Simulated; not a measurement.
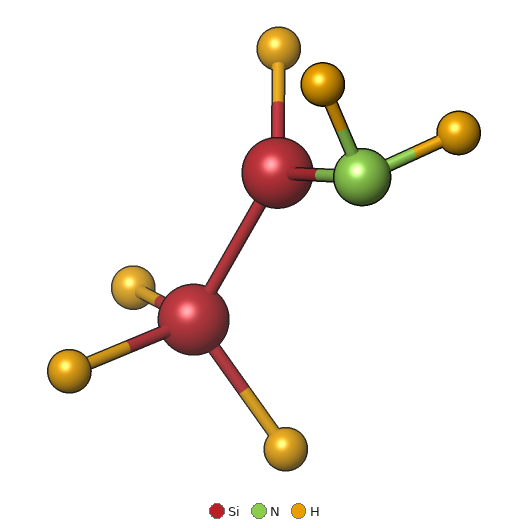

The picture shows the input geometry.

Input file:

```yaml
crystal:
  periodic: [false, false, false]
  atoms:
    - {symbol: Si, position_ang: [0.278734, 0.255476, -0.340622]}
    - {symbol: N, position_ang: [-1.443603, 0.695934, -0.763813]}
    - {symbol: Si, position_ang: [0.586071, -0.788726, 0.950154]}
    - {symbol: H, position_ang: [-1.418740, 0.541273, -1.771713]}
    - {symbol: H, position_ang: [-1.346290, 1.707446, -0.851972]}
    - {symbol: H, position_ang: [1.389098, 0.759299, -1.068395]}
    - {symbol: H, position_ang: [2.075938, -0.987342, 1.082800]}
    - {symbol: H, position_ang: [0.010491, -2.167744, 0.821959]}
    - {symbol: H, position_ang: [0.126384, -0.311066, 2.295479]}
basis:
  gaussian: {orbitals: def2-SVPD}
total_charge: -1
hamiltonian: {xc: pbe, dispersion: d4}
relax: {f_tol: 0.03, max_steps: 250}
```

It was started with:

```sh
dft run in.yaml --threads 2 --pin off --events-out ev --progress --plain --max-ram 4352MiB
```

Output (its end):

```
1015 factors; their error is unknown
mean field -17327.40908189 eV, -636.7705388196 hartree, gradient 2.0e-5 eV, S^2 0.000000; 1 other end points of the search recorded, 0 dependent functions left out
the calculation of the forces begins
reference -17327.40913598 eV, -636.7705408074 hartree; 21, 21 occupied and 95, 95 virtual orbitals, 1015 factors
Total energy: -17327.63387184 eV, -636.7787996981 hartree
Atom 0 at     0.514808     1.174975    -0.281290 Å, force    -0.008366     0.000835    -0.000837 eV/Å
Atom 1 at    -1.262290     0.960992    -0.788529 Å, force     0.006334     0.001426    -0.002458 eV/Å
Atom 2 at     0.662680    -0.796280     1.065864 Å, force    -0.000287    -0.002732     0.004297 eV/Å
Atom 3 at    -1.494824     0.152281    -1.375468 Å, force     0.003183     0.010123     0.001732 eV/Å
Atom 4 at    -1.647659     1.795536    -1.238219 Å, force    -0.004418    -0.010007     0.000363 eV/Å
Atom 5 at     1.272996     0.422435    -1.434345 Å, force     0.001732    -0.001972    -0.000875 eV/Å
Atom 6 at     2.106917    -1.178643     1.389362 Å, force    -0.000932    -0.004038    -0.000852 eV/Å
Atom 7 at     0.076794    -2.125434     0.563638 Å, force     0.001028     0.002754    -0.004268 eV/Å
Atom 8 at     0.028660    -0.701310     2.452864 Å, force     0.001725     0.003610     0.002897 eV/Å
Dipole moment:    -0.359335    -0.182628    -0.226593 e Å
```

The calculation behind this (9 atoms in its input) took 33 s on 2 threads of Arm Neoverse V1. The host was shared, and the program was a development build.
